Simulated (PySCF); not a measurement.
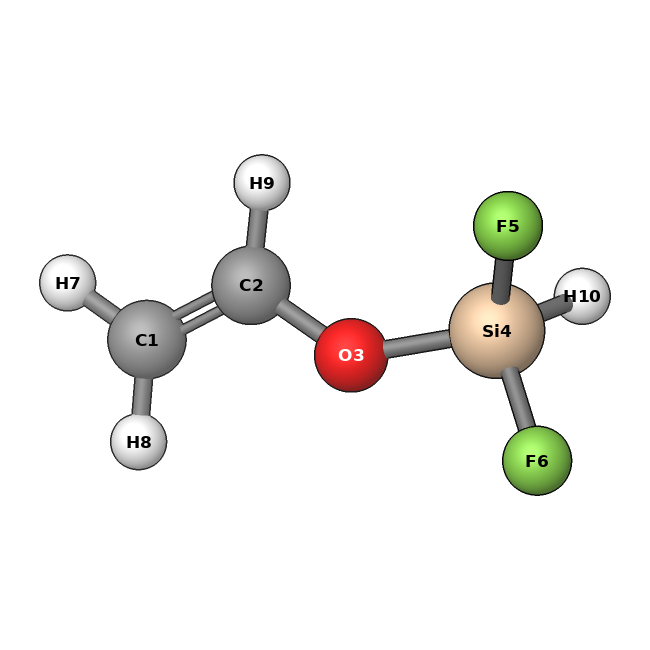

Geometry: an end point of a reaction path computed with GFN2-xTB. Electric field gradients from the ground-state density, B3LYP/pcJ-1 (PySCF 2.14.0), non-relativistic apart from any core potentials.

Give the largest field-gradient component, the quadrupole coupling constant and the asymmetry for 17O at O3 (Q = −25.6 mb), 2H at H7 (Q = 2.86 mb), 2H at H8 (Q = 2.86 mb), 2H at H9 (Q = 2.86 mb), 2H at H10 (Q = 2.86 mb).

```
atom  V_zz (a.u.)  e²qQ/h (MHz)     η
  O3        1.580         −9.51  0.12
  H7        0.333         0.224  0.08
  H8        0.328         0.221  0.07
  H9        0.304         0.204  0.13
 H10        0.168         0.113  0.01
```

Timing: the B3LYP/pcJ-1 indirect spin-spin coupling run behind this (10 atoms in its input) needed 61 s (wall time) on one thread (processor not recorded).
